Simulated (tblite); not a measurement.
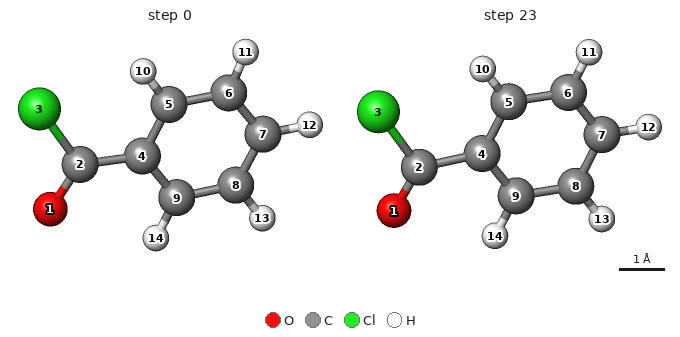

The structure of C7H5ClO before (left) and after (right) a relaxation, at one scale.

Style: ball-and-stick. Shown at a tilt.

All numbers below come from GFN2-xTB geometry optimisation, gas phase in tblite 0.8.0. 

> Summarise the run.

O1 moves most after the best rigid fit: 0.093 Å. By element the largest moves are O 0.093 Å, H 0.081 Å, C 0.077 Å, Cl 0.073 Å. Some distances before and after: O1–C2 1.269 → 1.190 Å, C2–C4 1.441 → 1.463 Å, C8–H13 1.097 → 1.079 Å, C4–C5 1.380 → 1.394 Å. Bond angles that change, for instance: C2–C4–C9 122.4° → 116.6°, Cl3–C2–C4 119.5° → 114.5°, C2–C4–C5 119.1° → 123.8°. After 23 geometry steps the energy has fallen by 0.323 eV. The run took 0.16 s on 1 thread of Arm Neoverse V1, with other jobs on the host.
